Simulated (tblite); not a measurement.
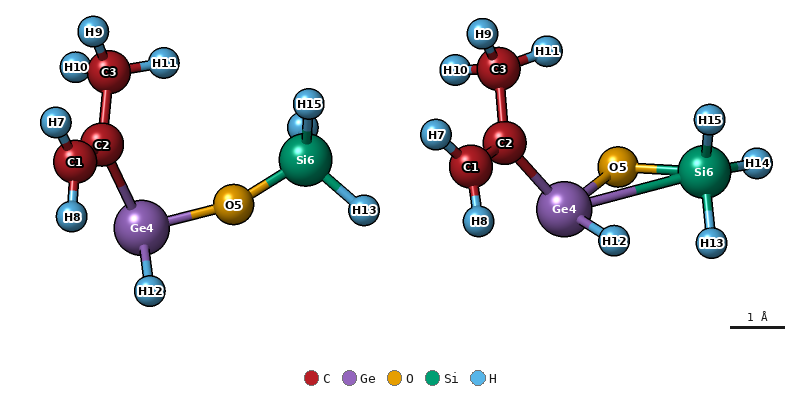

Two geometries of C₃H₉GeOSi (multiplicity 2), drawn at one scale. One is the start of a relaxation, the other its converged end. Style: ball-and-stick. Shown at a tilt.

Theory: tblite 0.8.0, GFN2-xTB geometry optimisation, gas phase. 

Which of the two is the end point?

Answer. The left one is the relaxed one. The energy falls by 95.4 kJ/mol in 141 geometry steps. The largest move after the best rigid fit is that of H12, 1.55 Å. By element the largest moves are H 1.55 Å, O 1.25 Å, Ge 0.59 Å, Si 0.29 Å, C 0.26 Å. Near-neighbour distances that change, for instance: Ge4–Si6 2.809 → 3.349 Å, C2–Ge4 1.924 → 2.070 Å, O5–Si6 1.724 → 1.612 Å, Ge4–H12 1.564 → 1.630 Å. Among the angles between lasting bonds that change: Ge4–O5–Si6 106.1° → 160.9°, O5–Ge4–H12 108.5° → 95.7°, C2–Ge4–O5 112.4° → 99.9°. Among other motions, groups turn about Ge4–O5 by about 160°, O5–Si6 by about 155°, C2–Ge4 by about 45°. The run took 1.4 s on 1 thread of Arm Neoverse N1, with other jobs on the host.
